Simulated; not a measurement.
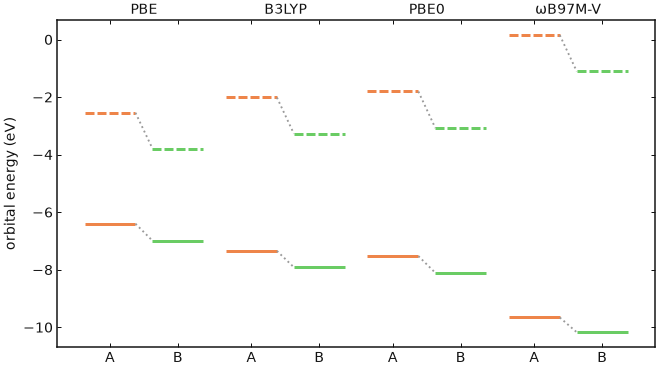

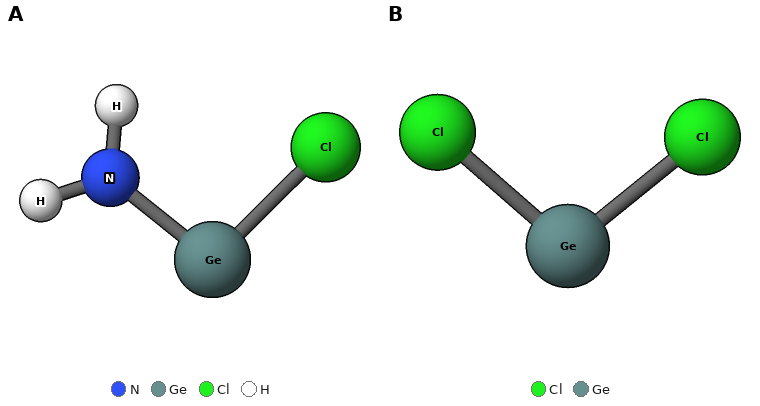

One change: A, GeNH₂Cl (SMILES [NH2][Ge][Cl]), becomes B, GeCl₂ (SMILES [Cl][Ge][Cl]). NH₂ on Ge is replaced by Cl. HOMO (solid) and LUMO (dashed) computed in def2-TZVPP at PBE0-D4/def2-TZVP geometries, both minima by their frequencies, gas phase. Empty levels above zero depend strongly on the basis.

What does the change do to HOMO and LUMO?

PBE: the HOMO falls by 0.59 eV, the LUMO falls by 1.24 eV, and the separation goes from 3.86 to 3.20 eV. B3LYP: the HOMO falls by 0.57 eV, the LUMO falls by 1.26 eV, and the separation goes from 5.33 to 4.64 eV. PBE0: the HOMO falls by 0.58 eV, the LUMO falls by 1.27 eV, and the separation goes from 5.72 to 5.03 eV. ωB97M-V: the HOMO falls by 0.51 eV, the LUMO falls by 1.26 eV, and the separation goes from 9.81 to 9.07 eV.

Do the functionals agree on the effect?

They agree on the direction for both levels; the HOMO shift lies between −0.59 and −0.51 eV and the LUMO shift between −1.27 and −1.24 eV, while the separations themselves differ by up to 6.0 eV between functionals.
